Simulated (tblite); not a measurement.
Run report: AlH₂SClO, geometry relaxation (part 1 of 2)

AlH₂SClO, computed with GFN2-xTB, R-SCC (tblite 0.8.0).

The geometry comes from this level: PBE0-D4/def2-TZVP.

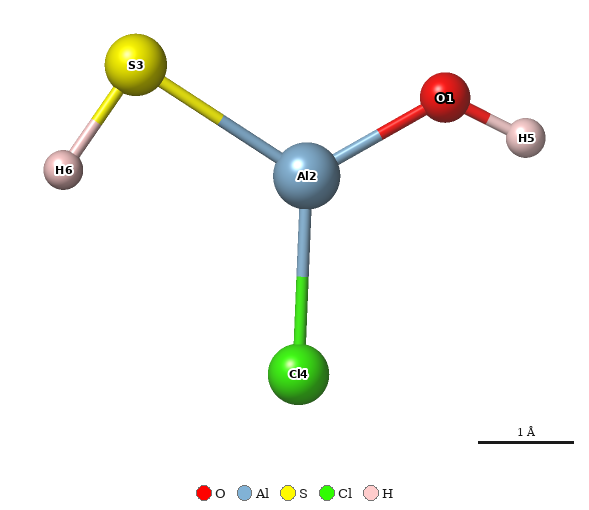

**Figure 1.** The starting structure (ball-and-stick view, seen on its broad side; atoms are numbered from 1 in the order of the input). Sticks mark near contacts. Bond lengths as drawn: Al–Cl 2.09 Å, Al–O 1.68 Å, Al–S 2.16 Å, H–O 0.96 Å and H–S 1.34 Å.

Results in brief

```csv
quantity,value
outcome,converged
total energy,−14.122700 hartree
basis functions,33
largest force,0.002 eV/Å
HOMO,−10.83 eV
LUMO,−7.18 eV
dipole moment,1.52 D
hardware,"1 thread of Intel Xeon @ 2.70GHz, 189 GiB of memory available, shared host"
wall time,1.2 s
peak memory,0.08 GiB
```

Input file (run.py)
```python
# GFN2-xTB geometry optimisation
import json
import numpy as np
from tblite.interface import Calculator
from tblite.interface import symbols_to_numbers
from scipy.optimize import minimize

symbols = list(map(str, np.loadtxt("input.xyz", skiprows=2, usecols=0, dtype=str, ndmin=1)))
numbers = np.array(symbols_to_numbers(symbols))
positions = np.loadtxt("input.xyz", skiprows=2, usecols=(1, 2, 3), ndmin=2) / 0.52917721

calculator = Calculator("GFN2-xTB", numbers, positions, charge=0, uhf=0)
calculator.set("verbosity", 0)
calculator.set("accuracy", 0.01)
last, frames, energies, grads = [None], [], [], []

def fun(x):
    calculator.update(x.reshape(-1, 3))
    last[0] = calculator.singlepoint(last[0])
    return float(last[0].get('energy')), last[0].get('gradient').ravel()

def show(x):
    e, g = fun(x)
    frames.append(x.reshape(-1, 3).tolist())
    energies.append(e)
    grads.append(g.reshape(-1, 3).tolist())
    print(f"{len(energies) - 1:4d} {e:16.9f} {np.abs(g).max():12.3e} {np.linalg.norm(g):12.3e}")

print("step      energy/Eh       max grad     grad norm")
show(positions.ravel())
opt = minimize(fun, positions.ravel(), jac=True, method="BFGS", callback=show, options={"gtol": 3e-05, "maxiter": 500})
print("converged:", opt.success, "-", opt.message)
fun(opt.x)
result = last[0]
final = opt.x.reshape(-1, 3)
print("final geometry (angstrom)")
for s, p in zip(symbols, final * 0.529177210903):
    print(f"{s:<2} {p[0]:12.6f} {p[1]:12.6f} {p[2]:12.6f}")
print(f"total energy: {result.get('energy') * 627.5095:.8f} kcal/mol")
eps = np.atleast_2d(result.get("orbital-energies")) * 27.211386
occ = np.atleast_2d(result.get("orbital-occupations"))
filled = occ.sum(axis=0) if eps.shape[0] == 1 else occ[0]
homo = np.nonzero(filled > 0.5)[0].max()
print("  MO   occupation   energy/eV")
for i in range(max(0, homo - 4), min(eps.shape[1], homo + 5)):
    print(f"{i + 1:4d} {filled[i]:10.4f} {eps[0, i]:12.4f}")
mu = result.get("dipole") * 2.541746
print(f"dipole: {np.linalg.norm(mu):.4f} D, components " + " ".join(f"{c:.4f}" for c in mu))
q = result.get("charges")
print("Charges:", " ".join(f"{s}{i + 1}={c:+.4f}" for i, (s, c) in enumerate(zip(symbols, q))))
out = {k: np.asarray(result.get(k)).tolist() for k in ("energy", "gradient", "charges", "dipole", "orbital-energies", "orbital-occupations")}
out.update(symbols=symbols, positions=(positions * 0.529177210903).tolist(), final=final.tolist(), frames=frames, step_energies=energies, grads=grads, success=bool(opt.success))
json.dump(out, open("results.json", "w"))
```

File input.xyz
```
6
start geometry
O      1.083200     1.190000    -0.698000
Al     0.010900     0.026000    -0.133000
S      0.075600    -0.466000     1.970200
Cl    -1.346200    -0.923700    -1.410300
H      1.132600     1.475900    -1.608500
H     -0.913900    -1.366300     1.833300
```

Launched with:
```bash
python run.py
```

What the program printed
```
step      energy/Eh       max grad     grad norm
   0    -14.115113755    1.474e-02    2.843e-02
   1    -14.115806263    9.030e-03    2.074e-02
   2    -14.116669713    5.327e-03    1.216e-02
   3    -14.116888205    7.764e-03    1.323e-02
   4    -14.117245021    9.114e-03    1.471e-02
   5    -14.117782097    7.965e-03    1.617e-02
   6    -14.118280124    8.706e-03    1.726e-02
   7    -14.118656913    7.919e-03    1.611e-02
   8    -14.119165043    1.067e-02    1.534e-02
   9    -14.119605202    1.015e-02    1.242e-02
  10    -14.119844249    6.684e-03    1.190e-02
  11    -14.119944944    8.076e-03    1.634e-02
  12    -14.120100736    8.873e-03    1.135e-02
  13    -14.120303749    8.529e-03    1.306e-02
  14    -14.120562098    7.334e-03    1.487e-02
  15    -14.120976731    7.497e-03    1.660e-02
  16    -14.121579407    6.521e-03    1.621e-02
  17    -14.122032657    3.267e-03    9.467e-03
  18    -14.122096116    8.087e-03    1.753e-02
  19    -14.122194563    4.726e-03    1.060e-02
  20    -14.122259678    1.466e-03    3.873e-03
  21    -14.122279258    1.911e-03    4.221e-03
  22    -14.122315729    2.813e-03    5.119e-03
  23    -14.122382064    3.706e-03    6.417e-03
  24    -14.122492843    4.292e-03    7.595e-03
  25    -14.122614201    2.862e-03    6.319e-03
  26    -14.122635118    1.639e-03    3.970e-03
  27    -14.122649510    6.125e-04    1.183e-03
  28    -14.122651276    7.283e-04    1.445e-03
  29    -14.122654230    7.936e-04    1.851e-03
  30    -14.122659052    9.171e-04    2.321e-03
  31    -14.122666494    1.043e-03    2.661e-03
  32    -14.122675780    9.220e-04    2.474e-03
  33    -14.122684165    6.166e-04    1.553e-03
  34    -14.122689190    2.979e-04    5.805e-04
  35    -14.122690093    3.408e-04    6.318e-04
  36    -14.122690429    3.354e-04    7.074e-04
  37    -14.122691025    3.124e-04    7.629e-04
  38    -14.122692086    3.386e-04    8.200e-04
  39    -14.122693904    3.394e-04    8.313e-04
  40    -14.122696622    2.938e-04    7.588e-04
  41    -14.122698515    1.817e-04    4.840e-04
  42    -14.122699263    9.934e-05    2.468e-04
  43    -14.122699519    2.566e-05    6.531e-05
converged: True - Optimization terminated successfully.
final geometry (angstrom)
O      0.877249     1.062705    -0.955195
Al    -0.111446    -0.052243    -0.278280
S      0.120732    -0.398323     1.877270
Cl    -1.493885    -1.076665    -1.359432
H      1.485029     1.718751    -1.262819
H     -0.835479    -1.318325     1.932156
total energy: -8862.12811364 kcal/mol
  MO   occupation   energy/eV
   8     2.0000     -13.1586
   9     2.0000     -12.2645
  10     2.0000     -12.1505
  11     2.0000     -11.4186
  12     2.0000     -10.8334
  13     0.0000      -7.1786
  14     0.0000      -4.3506
  15     0.0000      -4.1133
  16     0.0000      -2.3358
dipole: 1.5187 D, components 0.2006 0.5553 -1.3992
Charges: O1=-0.4585 Al2=+0.3970 S3=-0.2804 Cl4=-0.1674 H5=+0.3229 H6=+0.1863
```

Trajectory as extended XYZ (Å, eV, eV/Å), 44 frames, from step=0 to step=43
```
6
Properties=species:S:1:pos:R:3:forces:R:3 step=0 energy=-384.09181
O     1.0832    1.1900   -0.6980   -0.5774  -0.4831  -0.2425
Al    0.0109    0.0260   -0.1330   -0.1700   0.0377  -0.7580
S     0.0756   -0.4660    1.9702   -0.1644  -0.2372   0.3115
Cl   -1.3462   -0.9237   -1.4103    0.4750   0.3381   0.4263
H     1.1326    1.4759   -1.6085    0.2476   0.1779   0.2158
H    -0.9139   -1.3663    1.8333    0.1892   0.1666   0.0469
6
Properties=species:S:1:pos:R:3:forces:R:3 step=1 energy=-384.11066
O     1.0773    1.1850   -0.7005   -0.4644  -0.3798  -0.2281
Al    0.0092    0.0264   -0.1408   -0.1772  -0.0567  -0.4252
S     0.0739   -0.4684    1.9734   -0.0989  -0.1330   0.1507
Cl   -1.3413   -0.9202   -1.4059    0.3646   0.2605   0.3236
H     1.1352    1.4777   -1.6063    0.2569   0.2069   0.1387
H    -0.9120   -1.3646    1.8338    0.1191   0.1020   0.0403
6
Properties=species:S:1:pos:R:3:forces:R:3 step=2 energy=-384.13415
O     1.0618    1.1724   -0.7080   -0.2177  -0.1503  -0.2126
Al    0.0034    0.0248   -0.1555   -0.1233  -0.1811   0.2427
S     0.0705   -0.4730    1.9787    0.0455   0.0707  -0.1040
Cl   -1.3291   -0.9115   -1.3951    0.0532   0.0392   0.0435
H     1.1435    1.4844   -1.6016    0.2739   0.2583   0.0048
H    -0.9079   -1.3611    1.8351   -0.0316  -0.0368   0.0256
6
Properties=species:S:1:pos:R:3:forces:R:3 step=3 energy=-384.14010
O     1.0540    1.1663   -0.7131   -0.1474  -0.0892  -0.1917
Al    0.0001    0.0221   -0.1576   -0.0607  -0.1629   0.3992
S     0.0699   -0.4738    1.9794    0.0791   0.1089  -0.1285
Cl   -1.3245   -0.9082   -1.3910   -0.0809  -0.0577  -0.0710
H     1.1496    1.4897   -1.5999    0.2745   0.2682  -0.0313
H    -0.9069   -1.3604    1.8359   -0.0646  -0.0674   0.0233
6
Properties=species:S:1:pos:R:3:forces:R:3 step=4 energy=-384.14981
O     1.0410    1.1565   -0.7228   -0.0725  -0.0196  -0.1866
Al   -0.0051    0.0167   -0.1556    0.0334  -0.0919   0.4687
S     0.0701   -0.4735    1.9790    0.0924   0.1094  -0.0826
Cl   -1.3193   -0.9045   -1.3864   -0.2417  -0.1761  -0.2004
H     1.1619    1.5008   -1.5978    0.2620   0.2545  -0.0239
H    -0.9063   -1.3601    1.8373   -0.0735  -0.0762   0.0249
6
Properties=species:S:1:pos:R:3:forces:R:3 step=5 energy=-384.16442
O     1.0189    1.1404   -0.7412    0.0217   0.0855  -0.2474
Al   -0.0128    0.0070   -0.1465    0.1443   0.0414   0.3620
S     0.0715   -0.4719    1.9779    0.0752   0.0510   0.0776
Cl   -1.3145   -0.9011   -1.3819   -0.4096  -0.3037  -0.3200
H     1.1853    1.5221   -1.5945    0.2138   0.1776   0.0952
H    -0.9061   -1.3607    1.8399   -0.0455  -0.0517   0.0326
6
Properties=species:S:1:pos:R:3:forces:R:3 step=6 energy=-384.17797
O     0.9940    1.1234   -0.7663    0.0798   0.1526  -0.2943
Al   -0.0197   -0.0035   -0.1316    0.1899   0.1810  -0.0041
S     0.0741   -0.4694    1.9780    0.0290  -0.0544   0.3122
Cl   -1.3146   -0.9014   -1.3809   -0.4477  -0.3424  -0.3101
H     1.2150    1.5488   -1.5887    0.1340   0.0609   0.2519
H    -0.9065   -1.3620    1.8434    0.0149   0.0023   0.0445
6
Properties=species:S:1:pos:R:3:forces:R:3 step=7 energy=-384.18823
O     0.9795    1.1148   -0.7858    0.0440   0.0861  -0.1703
Al   -0.0221   -0.0083   -0.1220    0.1349   0.2135  -0.3257
S     0.0762   -0.4683    1.9815   -0.0090  -0.1155   0.4072
Cl   -1.3200   -0.9057   -1.3840   -0.3432  -0.2774  -0.1810
H     1.2353    1.5663   -1.5821    0.1151   0.0520   0.2175
H    -0.9067   -1.3629    1.8461    0.0583   0.0413   0.0524
6
Properties=species:S:1:pos:R:3:forces:R:3 step=8 energy=-384.20205
O     0.9597    1.1036   -0.8140    0.0653   0.0950  -0.1272
Al   -0.0241   -0.0122   -0.1147   -0.0112   0.1341  -0.5489
S     0.0788   -0.4686    1.9922   -0.0464  -0.1333   0.3400
Cl   -1.3314   -0.9149   -1.3899   -0.1656  -0.1638   0.0260
H     1.2651    1.5914   -1.5705    0.0694   0.0007   0.2479
H    -0.9060   -1.3635    1.8507    0.0885   0.0673   0.0622
6
Properties=species:S:1:pos:R:3:forces:R:3 step=9 energy=-384.21403
O     0.9440    1.0959   -0.8416    0.0419   0.0446  -0.0200
Al   -0.0258   -0.0135   -0.1158   -0.1285   0.0159  -0.5217
S     0.0807   -0.4706    2.0067   -0.0568  -0.0760   0.0846
Cl   -1.3452   -0.9265   -1.3954   -0.0056  -0.0583   0.2014
H     1.2926    1.6137   -1.5559    0.0702   0.0174   0.1871
H    -0.9042   -1.3631    1.8557    0.0788   0.0565   0.0686
6
Properties=species:S:1:pos:R:3:forces:R:3 step=10 energy=-384.22054
O     0.9307    1.0890   -0.8632    0.1266   0.1486  -0.1106
Al   -0.0294   -0.0154   -0.1218   -0.1532  -0.0542  -0.3437
S     0.0813   -0.4728    2.0172   -0.0367   0.0036  -0.1460
Cl   -1.3540   -0.9347   -1.3960    0.0271  -0.0385   0.2437
H     1.3155    1.6320   -1.5430   -0.0042  -0.0792   0.2865
H    -0.9018   -1.3621    1.8605    0.0403   0.0196   0.0701
6
Properties=species:S:1:pos:R:3:forces:R:3 step=11 energy=-384.22328
O     0.9311    1.0923   -0.8744   -0.1857  -0.2711   0.3613
Al   -0.0318   -0.0137   -0.1369   -0.1051  -0.0840  -0.0576
S     0.0805   -0.4753    2.0238    0.0170   0.1252  -0.4153
Cl   -1.3626   -0.9435   -1.3939    0.0323  -0.0301   0.2304
H     1.3243    1.6367   -1.5293    0.2701   0.3028  -0.1789
H    -0.8992   -1.3607    1.8644   -0.0285  -0.0428   0.0600
6
Properties=species:S:1:pos:R:3:forces:R:3 step=12 energy=-384.22751
O     0.9225    1.0870   -0.8854   -0.0302  -0.0635   0.1315
Al   -0.0355   -0.0164   -0.1398   -0.0672  -0.0654   0.0086
S     0.0807   -0.4754    2.0253    0.0266   0.1451  -0.4563
Cl   -1.3650   -0.9464   -1.3913   -0.0083  -0.0601   0.1983
H     1.3376    1.6475   -1.5224    0.1218   0.1003   0.0575
H    -0.8981   -1.3604    1.8673   -0.0428  -0.0564   0.0604
6
Properties=species:S:1:pos:R:3:forces:R:3 step=13 energy=-384.23304
O     0.9122    1.0808   -0.8988    0.1538   0.1731  -0.1055
Al   -0.0414   -0.0207   -0.1449    0.0304   0.0117   0.0669
S     0.0812   -0.4737    2.0207    0.0280   0.1417  -0.4386
Cl   -1.3677   -0.9507   -1.3843   -0.1026  -0.1263   0.1100
H     1.3549    1.6609   -1.5108   -0.0679  -0.1454   0.3087
H    -0.8972   -1.3607    1.8718   -0.0417  -0.0549   0.0585
6
Properties=species:S:1:pos:R:3:forces:R:3 step=14 energy=-384.24007
O     0.9091    1.0785   -0.9017    0.2231   0.2601  -0.1862
Al   -0.0456   -0.0231   -0.1507    0.1190   0.0931   0.0760
S     0.0814   -0.4698    2.0068    0.0154   0.0958  -0.3092
Cl   -1.3689   -0.9544   -1.3747   -0.2145  -0.2009  -0.0086
H     1.3633    1.6664   -1.5016   -0.1315  -0.2237   0.3771
H    -0.8972   -1.3617    1.8757   -0.0116  -0.0244   0.0508
6
Properties=species:S:1:pos:R:3:forces:R:3 step=15 energy=-384.25135
O     0.9051    1.0769   -0.9100    0.2726   0.3177  -0.2268
Al   -0.0514   -0.0248   -0.1649    0.1711   0.1415   0.0789
S     0.0820   -0.4634    1.9842   -0.0022   0.0360  -0.1447
Cl   -1.3790   -0.9678   -1.3600   -0.3026  -0.2542  -0.1235
H     1.3818    1.6782   -1.4799   -0.1739  -0.2661   0.3855
H    -0.8963   -1.3632    1.8842    0.0350   0.0250   0.0307
6
Properties=species:S:1:pos:R:3:forces:R:3 step=16 energy=-384.26775
O     0.9022    1.0778   -0.9244    0.2918   0.3353  -0.2236
Al   -0.0590   -0.0246   -0.1927    0.1176   0.1033   0.0304
S     0.0829   -0.4529    1.9477   -0.0312  -0.0481   0.0709
Cl   -1.4044   -0.9978   -1.3377   -0.3005  -0.2355  -0.1866
H     1.4142    1.6983   -1.4391   -0.1887  -0.2636   0.3220
H    -0.8937   -1.3648    1.8999    0.1111   0.1085  -0.0131
6
Properties=species:S:1:pos:R:3:forces:R:3 step=17 energy=-384.28008
O     0.9052    1.0835   -0.9352    0.1472   0.1654  -0.0972
Al   -0.0643   -0.0218   -0.2221   -0.0258  -0.0217  -0.0120
S     0.0832   -0.4450    1.9186   -0.0317  -0.0699   0.1523
Cl   -1.4338   -1.0300   -1.3209   -0.1680  -0.1225  -0.1387
H     1.4414    1.7139   -1.4007   -0.0659  -0.1030   0.1536
H    -0.8895   -1.3646    1.9140    0.1442   0.1517  -0.0580
6
Properties=species:S:1:pos:R:3:forces:R:3 step=18 energy=-384.28181
O     0.9001    1.0849   -0.9591    0.3707   0.4116  -0.2275
Al   -0.0718   -0.0221   -0.2482   -0.1108  -0.1205   0.0572
S     0.0835   -0.4417    1.9074    0.0109   0.0099   0.0020
Cl   -1.4628   -1.0602   -1.3106   -0.0161  -0.0008  -0.0544
H     1.4764    1.7370   -1.3624   -0.3545  -0.4158   0.3031
H    -0.8832   -1.3620    1.9267    0.0999   0.1157  -0.0804
6
Properties=species:S:1:pos:R:3:forces:R:3 step=19 energy=-384.28449
O     0.9035    1.0874   -0.9562    0.1963   0.2175  -0.1175
Al   -0.0716   -0.0213   -0.2503   -0.1155  -0.1226   0.0481
S     0.0833   -0.4416    1.9061    0.0283   0.0292  -0.0086
Cl   -1.4649   -1.0622   -1.3107    0.0093   0.0194  -0.0400
H     1.4743    1.7348   -1.3617   -0.2008  -0.2430   0.1999
H    -0.8824   -1.3612    1.9265    0.0824   0.0995  -0.0818
6
Properties=species:S:1:pos:R:3:forces:R:3 step=20 energy=-384.28626
O     0.9070    1.0892   -0.9504   -0.0392  -0.0466   0.0384
Al   -0.0716   -0.0220   -0.2477   -0.0613  -0.0624   0.0143
S     0.0835   -0.4417    1.9072    0.0493   0.0469  -0.0001
Cl   -1.4624   -1.0592   -1.3131   -0.0019   0.0103  -0.0454
H     1.4674    1.7294   -1.3659   -0.0049  -0.0228   0.0683
H    -0.8817   -1.3598    1.9235    0.0579   0.0746  -0.0754
6
Properties=species:S:1:pos:R:3:forces:R:3 step=21 energy=-384.28680
O     0.9071    1.0890   -0.9495   -0.0849  -0.0983   0.0698
Al   -0.0724   -0.0229   -0.2474   -0.0382  -0.0369   0.0008
S     0.0841   -0.4411    1.9073    0.0579   0.0546   0.0011
Cl   -1.4625   -1.0591   -1.3140   -0.0056   0.0071  -0.0467
H     1.4667    1.7284   -1.3650    0.0249   0.0112   0.0463
H    -0.8807   -1.3584    1.9223    0.0460   0.0622  -0.0712
6
Properties=species:S:1:pos:R:3:forces:R:3 step=22 energy=-384.28779
O     0.9066    1.0883   -0.9485   -0.1263  -0.1446   0.0969
Al   -0.0743   -0.0246   -0.2474   -0.0098  -0.0055  -0.0161
S     0.0856   -0.4396    1.9068    0.0679   0.0635   0.0034
Cl   -1.4635   -1.0596   -1.3153   -0.0101   0.0031  -0.0479
H     1.4664    1.7274   -1.3620    0.0487   0.0387   0.0274
H    -0.8787   -1.3560    1.9201    0.0297   0.0449  -0.0638
```
